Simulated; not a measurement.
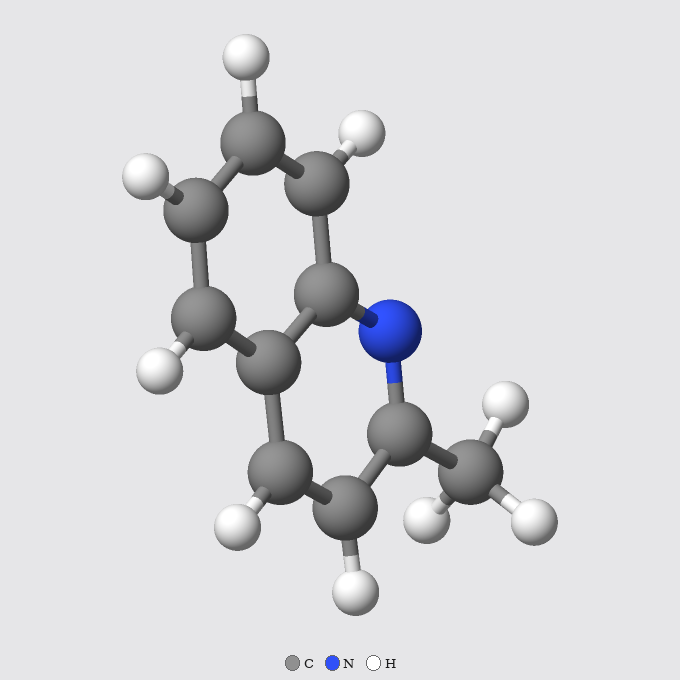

Figure made from data computed with an electronic-structure code.

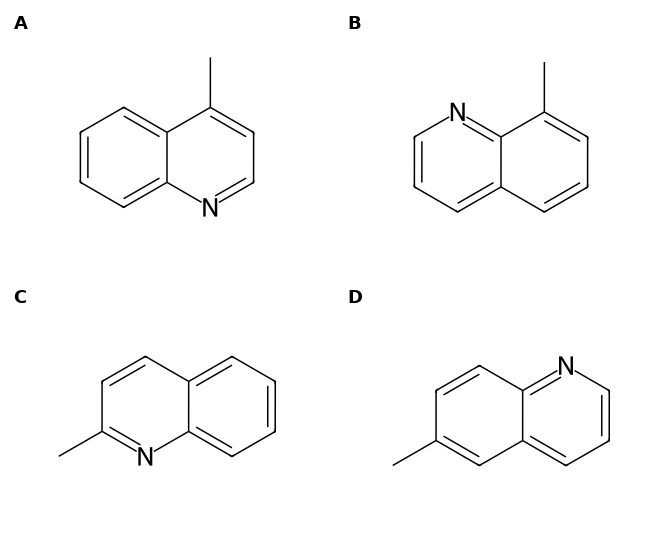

### The first picture shows one of the molecules drawn in the second. Which?

C, `Cc1ccc2ccccc2n1`.

Time and hardware: 4 timed runs behind this (inputs of 20 atoms) needed 6.5 to 26 s of wall time each, on one NVIDIA H100 GPU, with 4 threads of AMD EPYC 7R13. The hosts and some GPUs were shared, and the program was a development build.
